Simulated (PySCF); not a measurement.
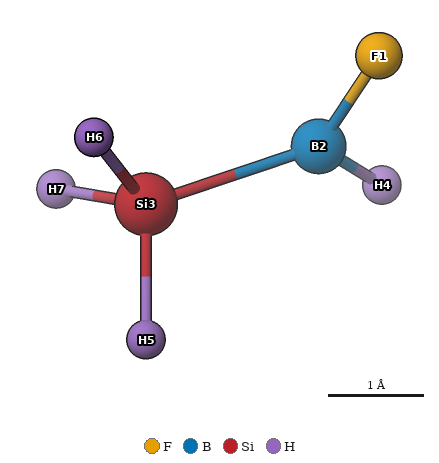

Figure 1. The structure as given in the input (ball-and-stick view, seen at a tilt; atoms are numbered from 1 in the order of the input).

# Geometry relaxation of BSiH₄F

The run: geometry relaxation of BSiH₄F, SMILES FB[SiH3]. Method and program: PBE0-D3(BJ)/def2-SVP geometry optimisation, gas phase (PySCF 2.14.0).

**The input**
```
{"job": {"xc": "PBE0", "basis": "def2-SVP", "d3": "d3bj", "grid": 1, "shake": 0.01, "kind": "geom"}, "charge": 0, "multiplicity": 1}
F      1.929320     0.987280    -0.096190
B      1.171650    -0.080240     0.011300
Si    -0.815790     0.024520    -0.020980
H      1.846400    -1.062190     0.121860
H     -1.393060    -0.514380     1.210820
H     -1.342500     1.385810    -0.170150
H     -1.362070    -0.769900    -1.106600
```

The first line tells a small driver script what to run in PySCF; the rest is the geometry in Å.

Machine: 1 CPU thread, shared host.

Run as:
```bash
OMP_NUM_THREADS=1 python <driver script> task.json out
```

**What the program printed**
```
step   0  E = -416.15928145  max force = 0.014615
step   1  E = -416.16292645  max force = 0.001752
step   2  E = -416.16297324  max force = 0.000944
step   3  E = -416.16298379  max force = 0.000580
step   4  E = -416.16299342  max force = 0.000220
optimisation converged
```

**Trajectory as extended XYZ (Å, eV, eV/Å), 5 frames, from step=0 to step=4**
```
7
Properties=species:S:1:pos:R:3:forces:R:3 step=0 energy=-11324.27085
F     1.9293    0.9873   -0.0962    0.0003   0.7387  -0.0882
B     1.1717   -0.0802    0.0113    0.7515  -0.0486   0.0124
Si   -0.8158    0.0245   -0.0210   -0.1526   0.3026   0.1654
H     1.8464   -1.0622    0.1219   -0.1305  -0.6982   0.0773
H    -1.3931   -0.5144    1.2108   -0.1499  -0.3110   0.6246
H    -1.3425    1.3858   -0.1701   -0.0824   0.5677  -0.0742
H    -1.3621   -0.7699   -1.1066   -0.2365  -0.5511  -0.7173
7
Properties=species:S:1:pos:R:3:forces:R:3 step=1 energy=-11324.37004
F     1.9976    1.0887   -0.1254    0.0005  -0.0717  -0.0025
B     1.2830   -0.0158    0.0049   -0.0611   0.0901  -0.0226
Si   -0.7547    0.0706   -0.0038    0.0655  -0.0760  -0.0166
H     1.9008   -1.0536    0.1178    0.0390  -0.0231   0.0128
H    -1.2761   -0.5168    1.2757   -0.0047   0.0353  -0.0531
H    -1.2607    1.4695   -0.1559   -0.0413  -0.0215   0.0052
H    -1.2658   -0.7760   -1.1366    0.0021   0.0670   0.0768
7
Properties=species:S:1:pos:R:3:forces:R:3 step=2 energy=-11324.37131
F     2.0142    1.0796   -0.1333   -0.0474   0.0014  -0.0120
B     1.2835   -0.0127    0.0008    0.0318  -0.0082  -0.0002
Si   -0.7529    0.0720   -0.0024    0.0485   0.0195  -0.0063
H     1.8981   -1.0537    0.1187   -0.0081  -0.0213   0.0079
H    -1.2751   -0.5133    1.2739    0.0014   0.0044   0.0033
H    -1.2731    1.4654   -0.1528   -0.0225  -0.0027   0.0031
H    -1.2707   -0.7708   -1.1282   -0.0037   0.0069   0.0042
7
Properties=species:S:1:pos:R:3:forces:R:3 step=3 energy=-11324.37160
F     2.0062    1.0788   -0.1444    0.0182  -0.0059  -0.0138
B     1.2854   -0.0181   -0.0023    0.0025  -0.0055   0.0031
Si   -0.7487    0.0741   -0.0006    0.0032   0.0147   0.0087
H     1.9022   -1.0588    0.1198   -0.0126   0.0196   0.0016
H    -1.2707   -0.5087    1.2754   -0.0040  -0.0092   0.0284
H    -1.2764    1.4650   -0.1491    0.0067   0.0076   0.0019
H    -1.2739   -0.7657   -1.1221   -0.0141  -0.0212  -0.0298
7
Properties=species:S:1:pos:R:3:forces:R:3 step=4 energy=-11324.37186
F     2.0095    1.0756   -0.1528    0.0050  -0.0028  -0.0113
B     1.2852   -0.0182   -0.0044    0.0034  -0.0038  -0.0022
Si   -0.7488    0.0751    0.0012   -0.0093   0.0055   0.0063
H     1.8994   -1.0595    0.1199   -0.0052   0.0060   0.0043
H    -1.2682   -0.5076    1.2797    0.0029  -0.0019   0.0086
H    -1.2761    1.4665   -0.1464    0.0062   0.0030   0.0017
H    -1.2769   -0.7654   -1.1205   -0.0030  -0.0059  -0.0074
```

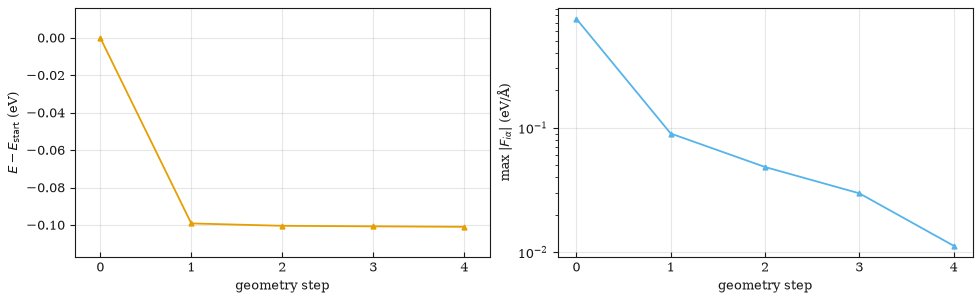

Figure 2. Progress of the relaxation, step by step (steps are counted from 0).

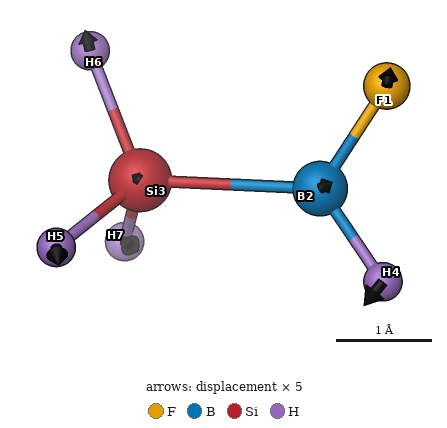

Figure 3. The starting structure with the displacements as black arrows, magnified 5 times (ball-and-stick view, seen at a tilt). The two geometries are laid on each other by the best rigid fit. The atom that moves furthest after the best rigid fit is H4 (0.066 Å). By element the largest moves are H 0.066 Å, F 0.044 Å, B 0.032 Å, Si 0.022 Å. Among the contacts that change: Si3–H7 1.452 → 1.498 Å, B2–Si3 1.990 → 2.036 Å, Si3–H5 1.463 → 1.498 Å, Si3–H6 1.467 → 1.495 Å. Among the angles that change: F1–B2–H4 110.4° → 116.4°, Si3–B2–H4 127.4° → 122.9°, H5–Si3–H6 106.6° → 108.9°. After 4 geometry steps the energy has fallen by 0.101 eV. Largest force component: 0.75 eV/Å at the start, 0.011 eV/Å at the end. (Atoms are counted from 1 in the order of the input.)

**Key numbers**

| quantity | value |
| --- | --- |
| outcome | converged |
| total energy | −416.162993 hartree |
| dipole moment | 0.43 D |
| point group | Cs |
| wall time | 4.4 s |
| peak memory | 0.3 GiB |

Hardware used: one thread of Arm Neoverse V2. The machine was shared with other jobs.
